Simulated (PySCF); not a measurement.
## Electronic structure of TlN (triplet) in real space

| atom | x (Å) | y (Å) | z (Å) |
| --- | --- | --- | --- |
| Tl | 0.0000 | 0.0000 | -0.1491 |
| N | 0.0000 | 0.0000 | 2.1829 |

Core potentials replace the inner electrons of Tl.

These are results of PySCF 2.14.0, PBE0/aug-cc-pVDZ(-PP), non-relativistic Hamiltonian with scalar-relativistic core potentials where named, at a bond length of 2.332 Å, not measurements.

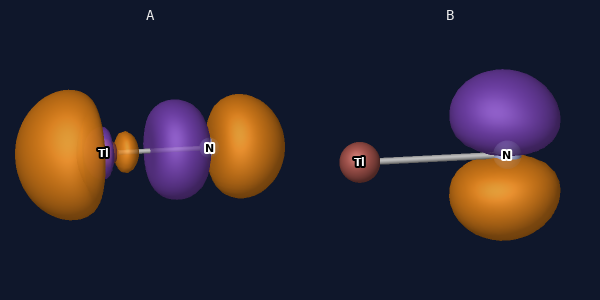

Figure 1. Two frontier α-spin orbitals, each drawn at the value that holds 80 % of its norm (orange and purple are the two phases), in no order; of a degenerate pair one member is drawn.

Question: Label each orbital by symmetry, say whether it is occupied, and order them by energy.

Answer: Orbital B: π, occupied in this spin, −7.92 eV; mainly on N (95 %).
Orbital A: σ, occupied in this spin, −6.23 eV; shared between the atoms (Tl 35 %, N 65 %).

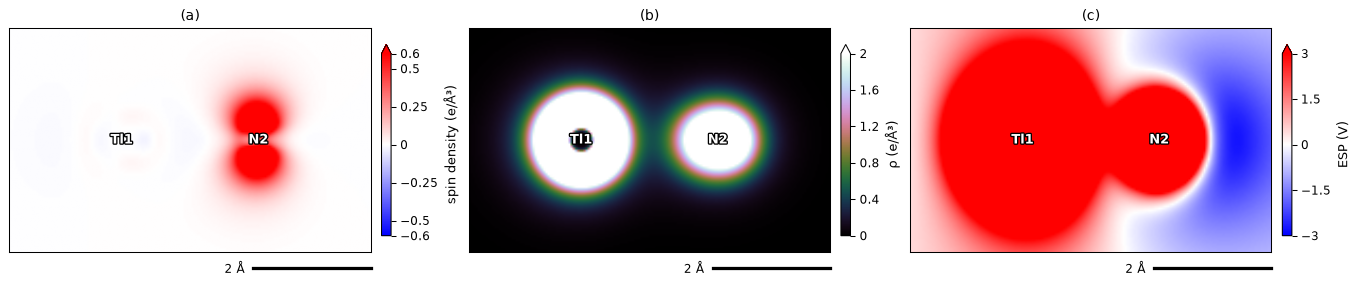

Figure 2. (a) spin density; (b) electron density; (c) electrostatic potential on a plane that holds the molecular axis.

Question: What do the fields say about this system?

Answer: The plane passes through Tl and N nuclei.
Tl–N (2.33 Å): the density is about 0.51 e/Å³ at the midpoint.
The unpaired spin (2 electrons) lies mostly on N2 (about 1.9) and Tl1 (about 0.1), in electrons by Hirshfeld's partition.
In this plane, outside the dense part of the molecule, the potential is most negative (−2.8 V) near N2.

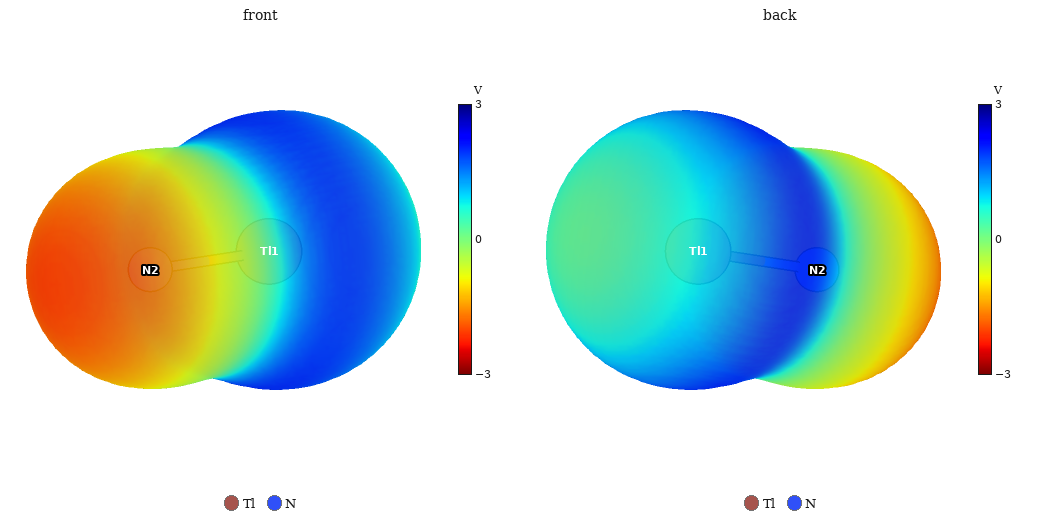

Figure 3. The electrostatic potential painted on the density surface at 0.002 e/bohr³, seen from the front and from behind; the colour scale runs from red (negative) to blue (positive).

Question: Which sites attract a positive test charge, and which a negative one?

Answer: A positive charge is drawn to the negative regions and a negative charge to the positive ones. The most negative region (about −2.1 V) lies over N2, the most positive (about +2.0 V) over Tl1. N2 is a likely acceptor of a hydrogen bond.
